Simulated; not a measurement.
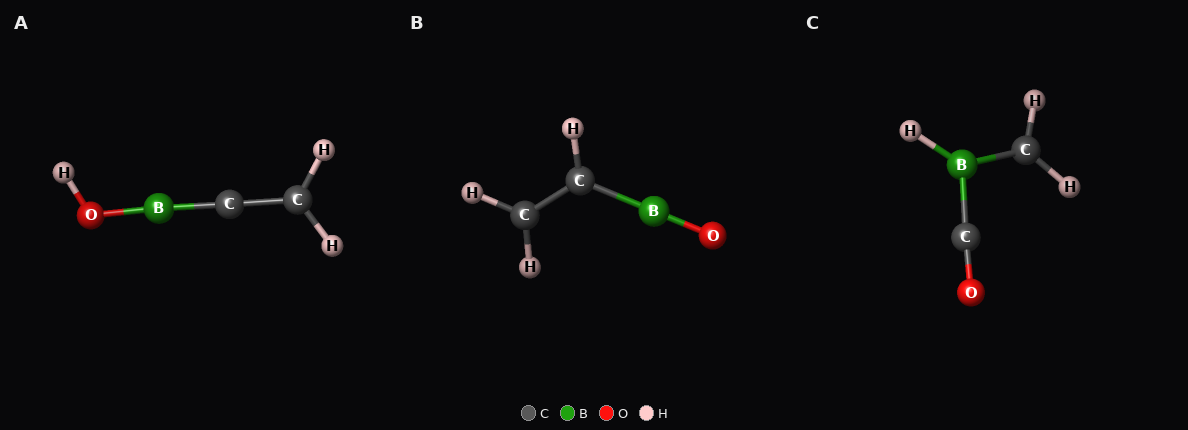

3 stationary structures of one formula. Geometries: PBE0-D4/def2-TZVP. Electronic energies: RHF-CCSD(T) (frozen core)/def2-TZVPP, without zero-point energy. No frequency run is at hand to confirm each as a minimum. Each is one conformer, not always the lowest.

### Which is lowest in energy, and by how much?

B is lowest (Cs); C lies 46.7 kcal/mol above it (Cs), A lies 53.0 kcal/mol above it.

Cost: 3 timed runs behind this (CCSD(T)/def2-TZVPP; inputs of 7 atoms) took 21 to 22 s of wall time each, on 2 threads of Arm Neoverse V2. The hosts were shared, so the times are rough. The program was a development build.
